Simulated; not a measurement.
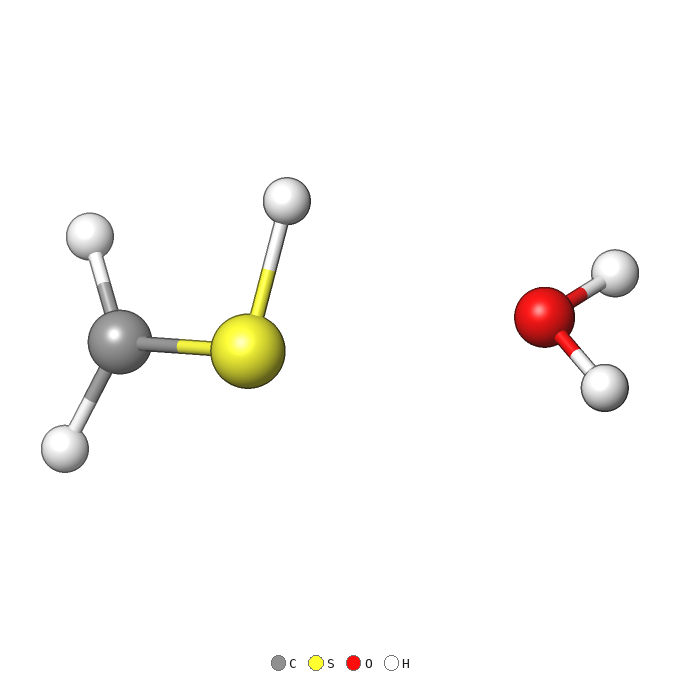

Rendered structure (ball-and-stick style). Every bond is drawn as one stick, whatever its order.

Charge +1, singlet. The computed structure is the end point of a PBE0-D4/def2-TZVP optimisation. No frequency run is at hand to confirm it as a minimum.

What is the molecular formula?

Answer. CH₅OS⁺, 8 atoms: 1 carbon, 5 hydrogen, 1 oxygen and 1 sulfur. Judged by distances it falls into 2 fragments: CH3S, H2O.

How many bonds of each kind are drawn?

Answer. 2 O–H, 2 C–H, 1 C–S, 1 S–H. Sticks follow a distance rule.

How many sets of symmetry-equivalent atoms are there?

Answer. 8: 1 C, 1 S, 1 O, 1 H, 1 H, 1 H, 1 H, 1 H.

Time and hardware: the PBE0-D4/def2-TZVP run behind this (8 atoms in its input) took 49 s (wall time) on 2 threads of Arm Neoverse V1. The host was shared with other jobs. The program was a development build.
